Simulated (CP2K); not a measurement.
**C2H7NSi (SMILES C/C=N\[SiH3]): AM1**

Aim: the vertical singlet–triplet gap of C2H7NSi at AM1, from 2 runs. 

The results are computed with CP2K 2026.2.

2 further runs of the same task are left out: 2 set aside as unsound or not needed.

**1. The system as given**

C2H7NSi: 11 atoms, total charge 0, spin state singlet. SMILES: `C/C=N\[SiH3]`. The coordinates come from a GFN2-xTB relaxation.

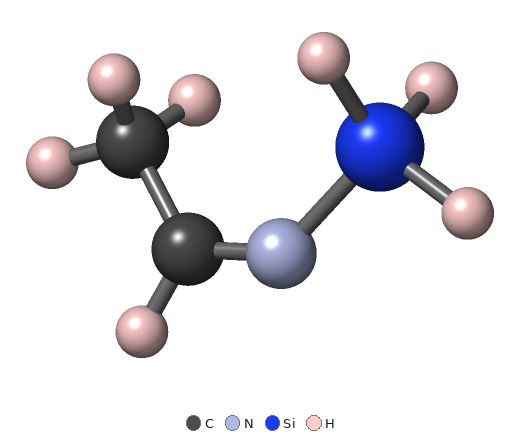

The structure, seen from a chosen angle (carbon dark grey, nitrogen light blue, silicon blue, hydrogen pink).

**2. Energy and forces at AM1**

Contents of calc.inp:

```
&GLOBAL
    PROJECT calc
    RUN_TYPE ENERGY_FORCE
    PRINT_LEVEL MEDIUM
&END GLOBAL
&FORCE_EVAL
    METHOD QS
    &DFT
        &QS
            METHOD AM1
            EPS_DEFAULT 1.0E-10
            &SE
                &COULOMB
                    CUTOFF [angstrom] 50
                    RC_RANGE [angstrom] 0
                &END COULOMB
                &EXCHANGE
                    CUTOFF [angstrom] 50
                    RC_RANGE [angstrom] 0
                &END EXCHANGE
            &END SE
        &END QS
        &POISSON
            PERIODIC NONE
            POISSON_SOLVER ANALYTIC
        &END POISSON
        &SCF
            SCF_GUESS ATOMIC
            EPS_SCF 1.0E-07
            MAX_SCF 100
            ADDED_MOS 8
            &DIAGONALIZATION
                ALGORITHM STANDARD
            &END DIAGONALIZATION
            &MIXING
                METHOD DIRECT_P_MIXING
                ALPHA 0.4
            &END MIXING
        &END SCF
        &PRINT
            &MOMENTS
                PERIODIC F
                REFERENCE COM
                MAX_MOMENT 1
            &END MOMENTS
            &MO ON
                ENERGIES T
                OCCUPATION_NUMBERS T
                NDIGITS 6
                &EACH
                    QS_SCF 0
                &END EACH
                ADD_LAST NUMERIC
            &END MO
            &HIRSHFELD OFF
            &END HIRSHFELD
        &END PRINT
    &END DFT
    &SUBSYS
        &CELL
            ABC 20.3 20.7 18.4
            PERIODIC NONE
        &END CELL
        &COORD
            C     -0.762730     1.364320     0.099840
            C     -1.171420    -0.074050     0.149350
            N     -0.421300    -1.070580     0.051760
            Si     1.283590    -1.227300    -0.166170
            H     -0.253110     1.559210    -0.842790
            H     -1.613030     2.032490     0.199660
            H     -0.048330     1.560630     0.898220
            H     -2.238450    -0.265610     0.285290
            H      2.022350    -0.602210     0.935560
            H      1.719160    -0.604730    -1.420480
            H      1.483290    -2.672170    -0.190250
        &END COORD
        &TOPOLOGY
            &CENTER_COORDINATES
            &END CENTER_COORDINATES
        &END TOPOLOGY
    &END SUBSYS
    &PRINT
        &FORCES ON
        &END FORCES
    &END PRINT
&END FORCE_EVAL
```

Run with:

```bash
$ OMP_NUM_THREADS=1 cp2k.psmp calc.inp > calc.out
```

Standard output:

```text
CP2K| version string:                                       CP2K version 2026.2
[...]
 GLOBAL| Method name                                                        CP2K
[...]
 GLOBAL| Run type                                                   ENERGY_FORCE
[...]
                             - Atoms:                                         11
[...]
                             - Spherical basis functions:                     23
[...]
 Number of electrons:                                                         24
[...]
     1 P_Mix/Diag. 0.40E+00    0.0     0.81971070       -17.0907149035 -1.71E+01
[...]
    19 DIIS/Diag.  0.40E-07    0.0     0.00000006       -23.6249637074 -6.39E-14
  *** SCF run converged in    19 steps ***
  Core-core repulsion energy [eV]:                           1467.71153256831212
  Core Hamiltonian energy [eV]:                              -980.03739464794558
  Two-electron integral energy [eV]:                        -2261.08418791814665
  Electronic energy [eV]:                                   -2110.57948860701890
  Total energy [eV]:                                         -642.86795603870678
  Atomic reference energy [eV]:                               643.05291731010720
  Heat of formation [kcal/mol]:                                 4.26530858411724
[...]
 SE_DIPOLE| Moment [Debye]         -0.14853276      -1.89309431       0.01349688
 SE_DIPOLE| Derivative [a.u.]       0.00000000       0.00000000       0.00000000
 ENERGY| Total FORCE_EVAL ( QS ) energy [hartree]            -23.624963707379166
 FORCES| Atomic forces [hartree/bohr]
 FORCES|   Atom     x               y               z               |f|
 FORCES|      1 -3.03597693E-03 -1.49028206E-02  4.14316723E-04   1.52145613E-02
 FORCES|      2 -2.16686176E-03  1.03806555E-02  2.73297381E-04   1.06079211E-02
 FORCES|      3  1.55786861E-02 -1.53482122E-02 -1.98061281E-03   2.19587319E-02
 FORCES|      4 -1.17322411E-02 -7.13458952E-05  1.43628851E-03   1.18200463E-02
 FORCES|      5  8.51706489E-03  6.57213132E-03 -2.08008728E-02   2.34181471E-02
 FORCES|      6 -1.69250832E-02  1.17424669E-02  1.96179215E-03   2.06928151E-02
 FORCES|      7  1.31028008E-02  6.52298277E-03  1.82366518E-02   2.33839295E-02
 FORCES|      8 -1.56491108E-02  5.15342007E-04  2.00364678E-03   1.57852731E-02
 FORCES|      9  2.36454505E-03 -1.46627699E-03 -6.46343337E-04   2.85636153E-03
 FORCES|     10  2.47704967E-03 -1.47455497E-03  5.29653936E-05   2.88320876E-03
 FORCES|     11  7.46912720E-03 -2.47036781E-03 -9.51129726E-04   7.92434388E-03
 FORCES| Sum    -3.88578059E-16  7.66747776E-16 -1.70002901E-16
 FORCES| Total atomic force                                       8.76239720E-16
[...]
```

Wall time 1.6 s (1 thread of Intel Xeon Platinum 8259CL at 2.50GHz (Skylake/Cascade Lake), shared host); peak memory 0.19 GiB.

**3. The triplet, same level**

Contents of qs.inp:

```
&GLOBAL
  PROJECT_NAME qs
  RUN_TYPE ENERGY_FORCE
  PRINT_LEVEL MEDIUM
&END GLOBAL

&FORCE_EVAL
  METHOD QS
  &DFT
    MULTIPLICITY 3
    LSD T
    # Quickstep
    &QS
      METHOD AM1
      EPS_DEFAULT 1.0E-10
      &SE
        &COULOMB
          CUTOFF [angstrom] 50
          RC_RANGE [angstrom] 0
        &END COULOMB
        &EXCHANGE
          CUTOFF [angstrom] 50
          RC_RANGE [angstrom] 0
        &END EXCHANGE
      &END SE
    &END QS
    # isolated system
    &POISSON
      PERIODIC NONE
      POISSON_SOLVER ANALYTIC
    &END POISSON
    # self-consistent field
    &SCF
      SCF_GUESS ATOMIC
      EPS_SCF 1.0E-07
      MAX_SCF 50
      &OT
        MINIMIZER DIIS
        PRECONDITIONER FULL_ALL
      &END OT
      &OUTER_SCF
        EPS_SCF 1.0E-07
        MAX_SCF 5
      &END OUTER_SCF
    &END SCF
    # extra output
    &PRINT
      &MOMENTS
        PERIODIC F
        REFERENCE COM
        MAX_MOMENT 1
      &END MOMENTS
      &MO_CUBES
        NLUMO 3
        NHOMO -1
        WRITE_CUBE F
      &END MO_CUBES
      &HIRSHFELD OFF
      &END HIRSHFELD
    &END PRINT
  &END DFT
  &SUBSYS
    &CELL
      ABC 20.3 20.7 18.4
      PERIODIC NONE
    &END CELL
    &COORD
      C     -0.762730     1.364320     0.099840
      C     -1.171420    -0.074050     0.149350
      N     -0.421300    -1.070580     0.051760
      Si     1.283590    -1.227300    -0.166170
      H     -0.253110     1.559210    -0.842790
      H     -1.613030     2.032490     0.199660
      H     -0.048330     1.560630     0.898220
      H     -2.238450    -0.265610     0.285290
      H      2.022350    -0.602210     0.935560
      H      1.719160    -0.604730    -1.420480
      H      1.483290    -2.672170    -0.190250
    &END COORD
    &TOPOLOGY
      &CENTER_COORDINATES
      &END CENTER_COORDINATES
    &END TOPOLOGY
  &END SUBSYS
  # extra output
  &PRINT
    &FORCES ON
    &END FORCES
  &END PRINT
&END FORCE_EVAL
```

Run with:

```bash
$ OMP_NUM_THREADS=1 cp2k.psmp -i qs.inp > qs.out 2>&1
```

Standard output (excerpt; [...] marks lines left out):

```text
CP2K| version string:                                       CP2K version 2026.2
[...]
 GLOBAL| Method name                                                        CP2K
[...]
 GLOBAL| Run type                                                   ENERGY_FORCE
[...]
                             - Atoms:                                         11
[...]
                             - Spherical basis functions:                     23
[...]
 Number of electrons:                                                         13
[...]
     1 OT DIIS     0.15E+00    0.1     0.16644360       -19.2716225467 -1.93E+01
[...]
    19 OT DIIS     0.15E+00    0.0     0.00000003       -23.5454474079 -5.14E-12
  *** SCF run converged in    19 steps ***
  Core-core repulsion energy [eV]:                           1467.71153256831212
  Core Hamiltonian energy [eV]:                              -974.60672320320077
  Two-electron integral energy [eV]:                        -2267.61803371027554
  Electronic energy [eV]:                                   -2108.41574005833854
  Total energy [eV]:                                         -640.70420749002642
  Atomic reference energy [eV]:                               643.05291731010720
  Heat of formation [kcal/mol]:                                54.16253944051229
[...]
 SE_DIPOLE| Moment [Debye]         -0.92920417      -0.43030629       0.11524971
 SE_DIPOLE| Derivative [a.u.]       0.00000000       0.00000000       0.00000000
 *** WARNING in qs_scf_post_se.F:140 :: Printing of MO cube files not ***
 *** implemented for Semi-Empirical method.                           ***
 ENERGY| Total FORCE_EVAL ( QS ) energy [hartree]            -23.545447407874420
[...]
```

It took 3.9 s on 1 thread of Intel Xeon Platinum 8259CL at 2.50GHz (Skylake/Cascade Lake), shared host; peak memory 0.18 GiB.

**4. Outcome**

Level: AM1.

| quantity | value |
| --- | --- |
| singlet: total energy | -23.62496 Eh |
| singlet: dipole moment | 1.90 D |
| singlet: HOMO energy | -9.52 eV |
| singlet: LUMO energy | 0.79 eV |
| singlet: HOMO–LUMO gap | 10.30 eV |
| singlet: heat of formation at this unrelaxed shape | 4.3 kcal/mol |
| singlet: largest force on an atom | 1.204 eV/Å |
| triplet: total energy | -23.54545 Eh |
| triplet: dipole moment | 1.03 D |
| triplet: heat of formation at this unrelaxed shape | 54.2 kcal/mol |
| triplet: largest force on an atom | 5.543 eV/Å |
| vertical energy of the triplet above the singlet | 2.164 eV |

In words: At this shape the triplet lies 2.16 eV (209 kJ/mol) above the singlet. The largest force (singlet) is 1.20 eV/Å: the shape isn't a stationary point for this species at this level.
